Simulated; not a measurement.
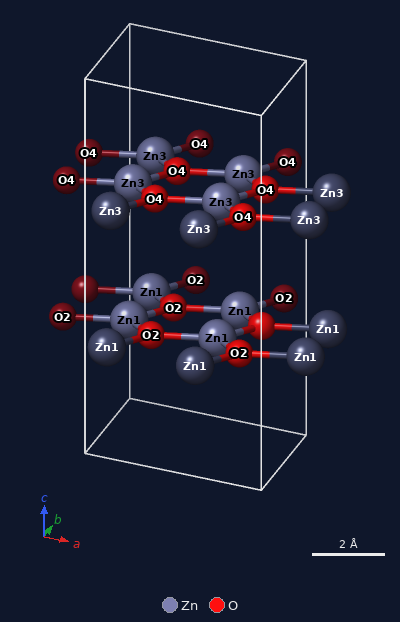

Figure 1. The input geometry (ball-and-stick view of the 2 × 2 repeat of the cell, with the vacuum cut short, seen slightly off an axis; neighbours outside the cell are drawn fainter; atoms are numbered from 1 in the order of the input).

# Single-point calculation, with input and output: ZnO

ZnO (slab, 4 atoms in the cell), set up with DFT, PBE, dispersion d3bj, plane waves, PAW, PAW set soft_1.

Input
```yaml
crystal:
  lattice:
    - [3.2718507653, 0.0, 0.0]
    - [-1.6359253827, 2.8335058801, 0.0]
    - [0.0, 0.0, 17.5]
  atoms:
    - { symbol: Zn, position: [0.3333333333, 0.6666666667, 0.2571428571] }
    - { symbol: O, position: [0.6666666667, 0.3333333333, 0.2571428571] }
    - { symbol: Zn, position: [0.3333333333, 0.8333333333, 0.4742857143] }
    - { symbol: O, position: [0.6666666667, 0.5, 0.4742857143] }
basis:
  ecutwf: 420
kpoints:
  mp_grid: { grid: [9, 9, 1] }
hamiltonian:
  xc: pbe
  pseudopotentials: { kind: paw, paw: { folder: soft_1 } }
  dispersion: d3bj
scf:
  occupations: { method: gaussian, width: 0.05 }
  max_iter: 50
output:
  forces: true
  eigenvalues: true
efield:
  axis: 3
  dipole_correction: true
  ramp_width: 0.04
```

Machine: 1 thread of Intel Xeon (Granite Rapids), 32 GiB of memory available, shared host.

Command:
```bash
dft run input.yaml --threads 1 --pin off --max-ram 3072MiB --backend cpu --events-out ev --progress --plain --runs-dir out
```

The program's output
```
Error: YAML parse error: error: line 12 column 3: unknown field `ecutwf`, expected one of ecutwfc, ecutrho_ratio, smooth_cutoff_half_width, xc_grid, low_memory, fft_grid_basis, precision, gaussian, splines
  --> <input>:12:3
   |
10 |     - { symbol: O, position: [0.6666666667, 0.5, 0.4742857143] }
11 | basis:
12 |   ecutwf: 420
   |   ^ unknown field `ecutwf`, expected one of ecutwfc, ecutrho_ratio, smooth_cutoff_half_width, xc_grid, low_memory, fft_grid_basis, precision, gaussian, splines
13 | kpoints:
14 |   mp_grid: { grid: [9, 9, 1] }
   |
```

What the run reported

| quantity | value |
| --- | --- |
| outcome | refused by the program |

A setting was made wrong on purpose: a misspelt key (`basis.ecutwfc`). The program refused the input: “YAML parse error: error: line 12 column 3: unknown field `ecutwf`, expected one of ecutwfc, ecutrho_ratio, smooth_cutoff_half_width, xc_grid, low_memory, fft_grid_basis, precision, gaussian, splines --> <input>:12:3 | 10 | - { symbol: O, position: [0.6666666667, 0.5, 0.4742857143] } 11 | basis: 12 | ecutwf: 420 | ^ …”

Run time: the run behind this (4 atoms in its input) lasted 0.02 s of wall time on one thread of Intel Xeon 6975P-C (Granite Rapids). The machine was shared, and the program was a development build.
